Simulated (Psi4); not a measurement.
**Single-point calculation of CH5FOSn (part 1 of 2)**

- system: CH5FOSn
- method: B3LYP/def2-SVP, UKS, dispersion D3(BJ), core potentials def2 (Psi4 1.11)

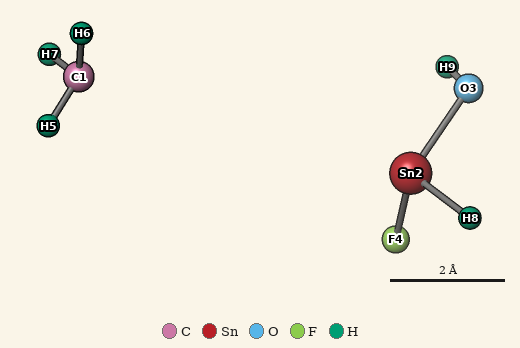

**Figure 1.** The structure (ball-and-stick view, seen at a tilt; atoms are numbered from 1 in the order of the input). Sticks mark near contacts. Bond lengths as drawn: C–H 1.09 Å, F–Sn 1.93 Å, H–O 0.96 Å, H–Sn 1.70 Å and O–Sn 1.95 Å.

## The input (job.dat)
```
memory 1.6 GB

molecule {
  C     -0.501602     5.477541    -0.993008
  Sn    -0.271200    -0.757400     0.237600
  O      1.527400    -1.346400     0.725000
  F     -0.613200    -1.596000    -1.464600
  H     -1.515302     5.760041    -1.276208
  H     -0.197202     6.042041    -0.111908
  H      0.176198     5.695741    -1.818008
  H     -1.308700    -1.477000     1.371800
  H      2.177700    -1.218400     0.030600
  symmetry c1
}

set globals {
  basis def2-SVP
  reference uks
  guess_mix true
}

set reference uhf
set stability_analysis follow
set max_attempts 5
energy('scf')
set reference uks
set stability_analysis none
set guess read
set guess_mix false

result = energy('b3lyp-d3bj2b')
print_variables()
```

Hardware: 1 thread of AMD EPYC (Zen 3), 176 GiB of memory available, shared host.

Run as:
```bash
psi4 -n 1 job.dat job.out
```

## The program's output
```
Psi4 1.11 release

   => Loading Basis Set <=

    Name: DEF2-SVP
    Role: ORBITAL
    Keyword: BASIS

    !!!  WARNING: ECP capability is in beta. Please check occupations closely.  !!!

         ---------------------------------------------------------
                                   SCF
                              UHF Reference
                        1 Threads,   1525 MiB Core
         ---------------------------------------------------------

  ==> Geometry <==

    Molecular point group: c1
    Full point group: C1

    Geometry (in Angstrom), charge = 0, multiplicity = 1:

       Center              X                  Y                   Z               Mass
    ------------   -----------------  -----------------  -----------------  -----------------
         C           -0.347890006306     5.838272182031    -0.984435444610    12.000000000000
         SN          -0.117488006306    -0.396668817969     0.246172555390   119.902201630000
         O            1.681111993694    -0.985668817969     0.733572555390    15.994914619570
         F           -0.459488006306    -1.235268817969    -1.456027444610    18.998403162730
         H           -1.361590006306     6.120772182031    -1.267635444610     1.007825032230
         H           -0.043490006306     6.402772182031    -0.103335444610     1.007825032230
         H            0.329909993694     6.056472182031    -1.809435444610     1.007825032230
         H           -1.154988006306    -1.116268817969     1.380372555390     1.007825032230
         H            2.331411993694    -0.857668817969     0.039172555390     1.007825032230

  Running in c1 symmetry.

  Rotational constants: A =      0.14056  B =      0.02634  C =      0.02435 [cm^-1]
  Rotational constants: A =   4213.75868  B =    789.57165  C =    729.86555 [MHz]
  Nuclear repulsion =  173.113227640827660

  Charge       = 0
  Multiplicity = 1
  Electrons    = 50
  Nalpha       = 25
  Nbeta        = 25

  ==> Algorithm <==

  SCF Algorithm Type is DF.
  DIIS enabled.
  MOM disabled.
  Fractional occupation disabled.
  Guess Type is SAD.
  Energy threshold   = 1.00e-06
  Density threshold  = 1.00e-06
  Integral threshold = 1.00e-12

  ==> Primary Basis <==

  Basis Set: DEF2-SVP
    Blend: DEF2-SVP
    Number of shells: 43
    Number of basis functions: 93
    Number of Cartesian functions: 98
    Spherical Harmonics?: true
    Max angular momentum: 2

  Core potential: DEF2-SVP
    Number of shells: 4
    Number of ECP primitives: 18
    Number of ECP core electrons: 28
    Max angular momentum: 3

   => Loading Basis Set <=

    Name: (DEF2-SVP AUX)
    Role: JKFIT
    Keyword: DF_BASIS_SCF

  ==> Integral Setup <==

  DFHelper Memory: AOs need 0.030 GiB; user supplied 1.118 GiB.
  SCF_SUBTYPE=INCORE selected. In-core MEM_DF algorithm will be used.
  Using in-core AOs.

  ==> MemDFJK: Density-Fitted J/K Matrices <==

    J tasked:                   Yes
    K tasked:                   Yes
    wK tasked:                   No
    Memory [MiB]:              1144
    Algorithm:                 Core
    Schwarz Cutoff:           1E-12
    Mask sparsity (%):      25.6677
    Fitting Condition:        1E-10

   => Auxiliary Basis Set <=

  Basis Set: (DEF2-SVP AUX)
    Blend: DEF2-UNIVERSAL-JKFIT
    Number of shells: 151
    Number of basis functions: 537
    Number of Cartesian functions: 684
    Spherical Harmonics?: true
    Max angular momentum: 5

  Minimum eigenvalue in the overlap matrix is 1.8180792269E-02.
  Reciprocal condition number of the overlap matrix is 4.0844653772E-03.
    Using symmetric orthogonalization.

  ==> Pre-Iterations <==

  SCF Guess: Superposition of Atomic Densities via on-the-fly atomic UHF (no occupation information).

   -------------------------
    Irrep   Nso     Nmo
   -------------------------
     A         93      93
   -------------------------
    Total      93      93
   -------------------------

  ==> Iterations <==

                           Total Energy        Delta E     RMS |[F,P]|

   @DF-UHF iter SAD:  -425.07820668779232   -4.25078e+02   0.00000e+00
  Mixing beta HOMO/LUMO orbitals (25,26)
   @DF-UHF iter   1:  -427.56360738819399   -2.48540e+00   8.38116e-03 DIIS/ADIIS
   @DF-UHF iter   2:  -426.14493616464841    1.41867e+00   1.53220e-02 DIIS/ADIIS
   @DF-UHF iter   3:  -423.35174540476487    2.79319e+00   1.90329e-02 DIIS/ADIIS
   @DF-UHF iter   4:  -427.83855586017944   -4.48681e+00   3.93407e-03 DIIS/ADIIS
   @DF-UHF iter   5:  -427.74985015118784    8.87057e-02   5.50927e-03 DIIS/ADIIS
   @DF-UHF iter   6:  -428.01982231669263   -2.69972e-01   3.69086e-04 DIIS/ADIIS
   @DF-UHF iter   7:  -428.02064199337258   -8.19677e-04   2.95239e-04 DIIS/ADIIS
   @DF-UHF iter   8:  -428.02148455351664   -8.42560e-04   1.66797e-04 DIIS/ADIIS
   @DF-UHF iter   9:  -428.02392612313150   -2.44157e-03   3.40896e-04 DIIS/ADIIS
   @DF-UHF iter  10:  -428.02129607086181    2.63005e-03   3.10939e-05 DIIS
   @DF-UHF iter  11:  -428.02129646376511   -3.92903e-07   2.92404e-05 DIIS
   @DF-UHF iter  12:  -428.02130110762732   -4.64386e-06   1.42279e-05 DIIS
   @DF-UHF iter  13:  -428.02130236575761   -1.25813e-06   5.59868e-06 DIIS
   @DF-UHF iter  14:  -428.02130257433095   -2.08573e-07   1.62107e-06 DIIS
   @DF-UHF iter  15:  -428.02130259464542   -2.03145e-08   1.30764e-07 DIIS
  Energy and wave function converged.

    Negative totally symmetric eigenvalue detected: -0.336455
    Wavefunction unstable!
    Lowest UHF->UHF stability eigenvalues:
       A -0.336455

    Rotating orbitals by 0.5 * pi / 2 radians along unstable eigenvector.
    Running SCF again with the rotated orbitals.
   @DF-UHF iter  16:  -428.09984193865807   -4.28100e+02   2.47962e-03 DIIS/ADIIS
   @DF-UHF iter  17:  -428.18868626688590   -8.88443e-02   8.40816e-04 DIIS/ADIIS
   @DF-UHF iter  18:  -428.19561478659631   -6.92852e-03   2.29822e-04 DIIS/ADIIS
   @DF-UHF iter  19:  -428.19620072856912   -5.85942e-04   6.13044e-05 DIIS
   @DF-UHF iter  20:  -428.19625545745680   -5.47289e-05   2.46495e-05 DIIS
   @DF-UHF iter  21:  -428.19626397849561   -8.52104e-06   1.27253e-05 DIIS
   @DF-UHF iter  22:  -428.19626595603347   -1.97754e-06   5.82202e-06 DIIS
   @DF-UHF iter  23:  -428.19626656563634   -6.09603e-07   2.66924e-06 DIIS
   @DF-UHF iter  24:  -428.19626672534764   -1.59711e-07   8.23952e-07 DIIS
    Wavefunction stable under totally symmetric rotations.
    Lowest totally symmetric eigenvalue: 0.154477
    Lowest UHF->UHF stability eigenvalues:
       A 0.154477

    Stability analysis over.

  ==> Post-Iterations <==

   @Spin Contamination Metric:   1.017731780E+00
   @S^2 Expected:                0.000000000E+00
   @S^2 Observed:                1.017731780E+00
   @S   Expected:                0.000000000E+00
   @S   Observed:                0.000000000E+00

    Orbital Energies [Eh]
    ---------------------

    Alpha Occupied:

       1A    -26.217553     2A    -20.543006     3A    -11.257261
       4A     -5.900395     5A     -4.093145     6A     -4.091959
       7A     -4.087768     8A     -1.485936     9A     -1.379446
      10A     -1.356675    11A     -1.355937    12A     -1.355092
      13A     -1.343013    14A     -1.253297    15A     -0.946264
      16A     -0.691684    17A     -0.623558    18A     -0.592109
      19A     -0.582180    20A     -0.569960    21A     -0.569089
      22A     -0.515948    23A     -0.492017    24A     -0.474590
      25A     -0.434548

    Alpha Virtual:

      26A     -0.003032    27A      0.123185    28A      0.132176
      29A      0.190133    30A      0.199474    31A      0.238539
      32A      0.260755    33A      0.261053    34A      0.288565
      35A      0.367073    36A      0.426678    37A      0.439052
      38A      0.532154    39A      0.543713    40A      0.586304
      41A      0.587527    42A      0.591470    43A      0.628320
      44A      0.638278    45A      0.767787    46A      0.793623
      47A      0.880910    48A      0.895741    49A      0.909131
      50A      0.909399    51A      0.949547    52A      1.294428
      53A      1.306373    54A      1.354381    55A      1.385573
      56A      1.387084    57A      1.512741    58A      1.566320
      59A      1.585505    60A      1.656359    61A      1.721629
      62A      1.770230    63A      1.783130    64A      1.795616
      65A      1.810787    66A      1.928575    67A      1.930376
      68A      1.951386    69A      2.028292    70A      2.148913
      71A      2.235631    72A      2.236987    73A      2.449915
      74A      2.573402    75A      2.731659    76A      2.733412
      77A      3.024743    78A      3.038486    79A      3.131232
      80A      3.247115    81A      3.249385    82A      3.353762
      83A      3.357580    84A      3.520226    85A      3.525605
      86A      3.539168    87A      3.552632    88A      3.637950
      89A      4.124591    90A     15.056557    91A     15.566274
      92A     15.840495    93A     52.411594

    Beta Occupied:

       1A    -26.220971     2A    -20.548741     3A    -11.230157
       4A     -5.906072     5A     -4.097840     6A     -4.094056
       7A     -4.092224     8A     -1.494612     9A     -1.385481
      10A     -1.363182    11A     -1.359656    12A     -1.358893
      13A     -1.348757    14A     -1.267202    15A     -0.866564
      16A     -0.715362    17A     -0.638454    18A     -0.598488
      19A     -0.594175    20A     -0.553685    21A     -0.550976
      22A     -0.550069    23A     -0.521701    24A     -0.500452
      25A     -0.358555

    Beta Virtual:

      26A      0.099431    27A      0.108770    28A      0.113189
      29A      0.172073    30A      0.200014    31A      0.227002
      32A      0.275011    33A      0.275336    34A      0.280583
      35A      0.329496    36A      0.413401    37A      0.420190
      38A      0.500014    39A      0.513230    40A      0.561863
      41A      0.598466    42A      0.599967    43A      0.605112
      44A      0.765363    45A      0.781171    46A      0.811730
      47A      0.886671    48A      0.903553    49A      0.924534
      50A      0.930534    51A      0.930805    52A      1.283902
      53A      1.295964    54A      1.349776    55A      1.422019
      56A      1.423613    57A      1.505351    58A      1.557116
      59A      1.581823    60A      1.649785    61A      1.716815
      62A      1.753552    63A      1.791332    64A      1.792892
      65A      1.839307    66A      1.932487    67A      1.934253
      68A      1.943886    69A      2.019279    70A      2.131559
      71A      2.270194    72A      2.271590    73A      2.490073
      74A      2.570581    75A      2.761023    76A      2.762741
      77A      3.025744    78A      3.040853    79A      3.118840
      80A      3.265464    81A      3.267715    82A      3.346370
      83A      3.351919    84A      3.517723    85A      3.522316
      86A      3.532621    87A      3.548571    88A      3.631942
      89A      4.120743    90A     15.042607    91A     15.563606
      92A     15.837152    93A     52.409278

    Final Occupation by Irrep:
              A
    DOCC [    25 ]
    SOCC [     0 ]
    NA   [    25 ]
    NB   [    25 ]

  @DF-UHF Final Energy:  -428.19626672534764

   => Energetics <=

    Nuclear Repulsion Energy =            173.1132276408276596
    One-Electron Energy =               -1018.1901132811281059
    Two-Electron Energy =                 416.8806189149528336
    Total Energy =                       -428.1962667253476411

  UHF NO Occupations:
  HONO-2 :   23  A 1.9983890
  HONO-1 :   24  A 1.9966850
  HONO-0 :   25  A 1.0061984
  LUNO+0 :   26  A 0.9938016
  LUNO+1 :   27  A 0.0033150
  LUNO+2 :   28  A 0.0016110
  LUNO+3 :   29  A 0.0013491

Computation Completed

Properties will be evaluated at   0.000000,   0.000000,   0.000000 [a0]

Properties computed using the SCF density matrix

 Multipole Moments:

 ------------------------------------------------------------------------------------
     Multipole            Electronic (a.u.)      Nuclear  (a.u.)        Total (a.u.)
 ------------------------------------------------------------------------------------

 L = 1.  Multiply by 2.5417464519 to convert [e a0] to [Debye]
 Dipole X            :         -9.0422276            8.9623695           -0.0798581
 Dipole Y            :        -43.9349429           45.1762238            1.2412809
 Dipole Z            :         18.2510657          -17.9284823            0.3225834
 Magnitude           :                                                    1.2849964

 ------------------------------------------------------------------------------------

	total time  =         11 seconds =       0.18 minutes

   => Loading Basis Set <=

    Name: DEF2-SVP
    Role: ORBITAL
    Keyword: BASIS

    !!!  WARNING: ECP capability is in beta. Please check occupations closely.  !!!

   => B3LYP-D3(BJ): Empirical Dispersion <=

        s6 =       1.000000
        s8 =       1.988900
        a1 =       0.398100
        a2 =       4.421100

         ---------------------------------------------------------
                                   SCF
                              UKS Reference
                        1 Threads,   1525 MiB Core
         ---------------------------------------------------------

  ==> Geometry <==

    Molecular point group: c1
    Full point group: C1

    Geometry (in Angstrom), charge = 0, multiplicity = 1:
```

Run time: the Psi4 run behind this (9 atoms in its input) took 28 s (wall time) on one thread of AMD EPYC 7R43 (Zen 3). The machine was shared with other jobs.
